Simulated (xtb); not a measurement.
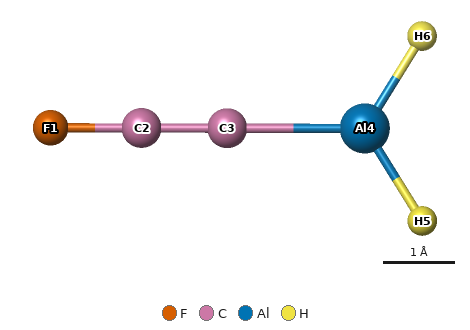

**Figure 1.** The structure as given in the input (ball-and-stick view, seen on its broad side; atoms are numbered from 1 in the order of the input). Sticks mark near contacts. Bond lengths as drawn: Al–C 1.95 Å, Al–H 1.55 Å, C–C 1.21 Å and C–F 1.29 Å.

## Run report: C2H2AlF, energy and gradient calculation

C2H2AlF, computed with GFN0-xTB (xtb 6.7.1 later snapshot).

The geometry comes from this level: GFN2-xTB.

Input (input.xyz)
```
6
start
F      2.41036000     1.73633000     0.96428000
C      1.41710000     1.02446000     0.56635000
C      0.48133000     0.35004000     0.19089000
Al    -1.01932000    -0.73487000    -0.40773000
H     -1.16187000    -1.18192000    -1.88007000
H     -2.12760000    -1.19404000     0.56627000
```

Launched with:
```bash
xtb input.xyz --json --grad --gfn 0 --chrg 0 -P 1 > out.txt 2> xtb.err
```

The program's output
```
* xtb version 6.7.1
   ID    Z sym.   atoms
    1    9 F      1
    2    6 C      2, 3
    3   13 Al     4
    4    1 H      5, 6

           -------------------------------------------------
          |                Calculation Setup                |
           -------------------------------------------------

          program call               : xtb input.xyz --json --grad --gfn 0 --chrg 0 -P 1
          coordinate file            : input.xyz
          omp threads                :                     1

           -------------------------------------------------
          |                 G F N 0 - x T B                 |
           -------------------------------------------------

      * Hamiltonian:
        H0-scaling (s, p, d)           2.000000    2.486800    2.270000
        zeta-weighting                 1.000000
      * Dispersion:
        s8                             2.850000
        a1                             0.800000
        a2                             4.600000
        s9                             0.000000
      * Repulsion:
        kExp                           1.500000
        rExp                           1.000000
      * Coulomb:
        alpha                          0.000000
        third order                    atomic
        anisotropic                    false
      * Polar bond correction:
        rad-shift                      0.053700
        strength                      -0.012900
        en-exp                         3.484700
        en-scale                       0.509700

          ...................................................
          :                      SETUP                      :
          :.................................................:
          :  # basis functions                  26          :
          :  # atomic orbitals                  25          :
          :  # shells                           13          :
          :  # electrons                        20          :
          :  electronic temp.          300.0000000     K    :
          :  accuracy                    1.0000000          :
          :  -> integral cutoff          0.2500000E+02      :
          :  -> integral neglect         0.1000000E-07      :
          ...................................................
  Checking positiv definite overlap ...  done.

         #    Occupation            Energy/Eh            Energy/eV
      -------------------------------------------------------------
         1        2.0000           -0.8255485             -22.4643
       ...           ...                  ...                  ...
         4        2.0000           -0.5177131             -14.0877
         5        2.0000           -0.5151758             -14.0186
         6        2.0000           -0.4840071             -13.1705
         7        2.0000           -0.4823078             -13.1243
         8        2.0000           -0.4689550             -12.7609
         9        2.0000           -0.4247021             -11.5567
        10        2.0000           -0.4228279             -11.5057 (HOMO)
        11                         -0.2552825              -6.9466 (LUMO)
        12                         -0.2408441              -6.5537
        13                         -0.2299957              -6.2585
        14                         -0.1696962              -4.6177
        15                         -0.1421638              -3.8685
       ...                                ...                  ...
        25                          1.6926047              46.0581
      -------------------------------------------------------------
                  HL-Gap            0.1675454 Eh            4.5591 eV
             Fermi-level            0.0000000 Eh            0.0000 eV

 EHT (total)                   0 d,  0 h,  0 min,  0.001 sec
 EHT setup                      ...        0 min,  0.000 sec (  3.055%)
 Coordination number            ...        0 min,  0.000 sec (  1.638%)
 EEQ model density              ...        0 min,  0.000 sec (  1.670%)
 D4 Dispersion                  ...        0 min,  0.000 sec (  7.533%)
 Integral evaluation            ...        0 min,  0.000 sec ( 22.063%)
 Cholesky factorization         ...        0 min,  0.000 sec (  2.967%)
 Zeroth order Hamiltonian       ...        0 min,  0.000 sec ( 17.412%)
 Gradient calculation           ...        0 min,  0.000 sec ( 37.368%)

         :::::::::::::::::::::::::::::::::::::::::::::::::::::
         ::                     SUMMARY                     ::
         :::::::::::::::::::::::::::::::::::::::::::::::::::::
         :: total energy             -10.532901620513 Eh    ::
         :: gradient norm              0.063524374191 Eh/a0 ::
         :: HOMO-LUMO gap              4.559142352325 eV    ::
         ::.................................................::
         :: H0 energy                -10.607750183554 Eh    ::
         :: repulsion energy           0.143700270514 Eh    ::
         :: electrostat energy        -0.054959919693 Eh    ::
         :: -> Gsolv                   0.000000000000 Eh    ::
         ::    -> Gsasa                0.000000000000 Eh    ::
         ::    -> Gshift               0.000000000000 Eh    ::
         :: dispersion energy         -0.000992465158 Eh    ::
         :: short-range corr.         -0.012899322622 Eh    ::
         :: add. restraining           0.000000000000 Eh    ::
         :: total charge              -0.000000000000 e     ::
         :::::::::::::::::::::::::::::::::::::::::::::::::::::

           -------------------------------------------------
          |                Property Printout                |
           -------------------------------------------------

    * Orbital Energies and Occupations

         #    Occupation            Energy/Eh            Energy/eV
      -------------------------------------------------------------
         1        2.0000           -0.8255485             -22.4643
         2        2.0000           -0.6435261             -17.5112
         3        2.0000           -0.5191117             -14.1257
         4        2.0000           -0.5177131             -14.0877
         5        2.0000           -0.5151758             -14.0186
         6        2.0000           -0.4840071             -13.1705
         7        2.0000           -0.4823078             -13.1243
         8        2.0000           -0.4689550             -12.7609
         9        2.0000           -0.4247021             -11.5567
        10        2.0000           -0.4228279             -11.5057 (HOMO)
        11                         -0.2552825              -6.9466 (LUMO)
        12                         -0.2408441              -6.5537
        13                         -0.2299957              -6.2585
        14                         -0.1696962              -4.6177
        15                         -0.1421638              -3.8685
        16                         -0.1259565              -3.4275
        17                         -0.1096777              -2.9845
        18                         -0.0650233              -1.7694
        19                         -0.0136478              -0.3714
        20                         -0.0064268              -0.1749
        21                          0.0089705               0.2441
       ...                                ...                  ...
        25                          1.6926047              46.0581
      -------------------------------------------------------------
                  HL-Gap            0.1675454 Eh            4.5591 eV
             Fermi-level            0.0000000 Eh            0.0000 eV

     #   Z          covCN         q      C6AA      α(0)
     1   9          0.785    -0.224    11.530     3.911
     2   6          1.768     0.245    25.992     8.233
     3   6          1.822    -0.294    40.896    10.320
     4  13          2.607     0.309   140.142    23.115
     5   1          0.882    -0.018     3.413     2.892
     6   1          0.882    -0.018     3.413     2.892

 Mol. C6AA /au·bohr⁶  :        901.836161
 Mol. C8AA /au·bohr⁸  :      40938.458377
 Mol. α(0) /au        :         51.364068

Wiberg/Mayer (AO) data.
largest (>0.10) Wiberg bond orders for each atom

 ---------------------------------------------------------------------------
     #   Z sym  total        # sym  WBO       # sym  WBO       # sym  WBO
 ---------------------------------------------------------------------------
     1   9      1.414 --     2      1.164     3      0.187
     2   6      3.869 --     3      2.587     1      1.164     4      0.107
     3   6      3.748 --     2      2.587     4      0.965     1      0.187
     4  13      2.935 --     3      0.965     5      0.900     6      0.900
                             2      0.107
     5   1      0.907 --     4      0.900
     6   1      0.907 --     4      0.900
 ---------------------------------------------------------------------------

Topologies differ in total number of bonds
Writing topology from bond orders to xtbtopo.mol

 dipole moment from electron density (au)
     X       Y       Z
   0.7230   0.5239   0.2893  total (Debye):    2.386

           -------------------------------------------------
          | TOTAL ENERGY              -10.532901620513 Eh   |
          | GRADIENT NORM               0.063524374191 Eh/α |
          | HOMO-LUMO GAP               4.559142352325 eV   |
           -------------------------------------------------

------------------------------------------------------------------------
------------------------------------------------------------------------
 total:
 *  cpu-time:     0 d,  0 h,  0 min,  0.009 sec
 * ratio c/w:     1.000 speedup
 SCF:
 *  cpu-time:     0 d,  0 h,  0 min,  0.001 sec
 * ratio c/w:     0.999 speedup
```

Standard error
```
normal termination of xtb
```

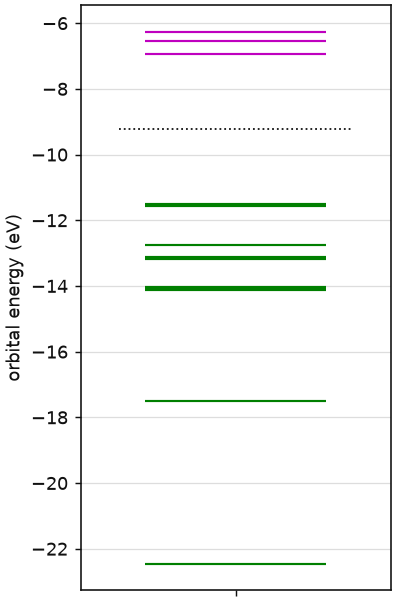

**Figure 2.** Orbital energies near the frontier; the dotted line parts filled from empty levels, and levels within 0.02 eV of each other stand side by side. Highest filled −11.51 eV, lowest empty −6.95 eV, 4.56 eV apart.

Summary

| quantity | value |
| --- | --- |
| outcome | converged |
| electrons treated | 20 |
| total energy | −10.532902 hartree |
| dispersion energy | −0.000992 hartree |
| basis functions | 26 |
| largest force | 2.237 eV/Å |
| HOMO | −11.51 eV |
| LUMO | −6.95 eV |
| dipole moment | 2.39 D |
| hardware | 1 thread of Arm Neoverse V1, 24 GiB of memory available, shared host |
| peak memory | 0.074 GiB |
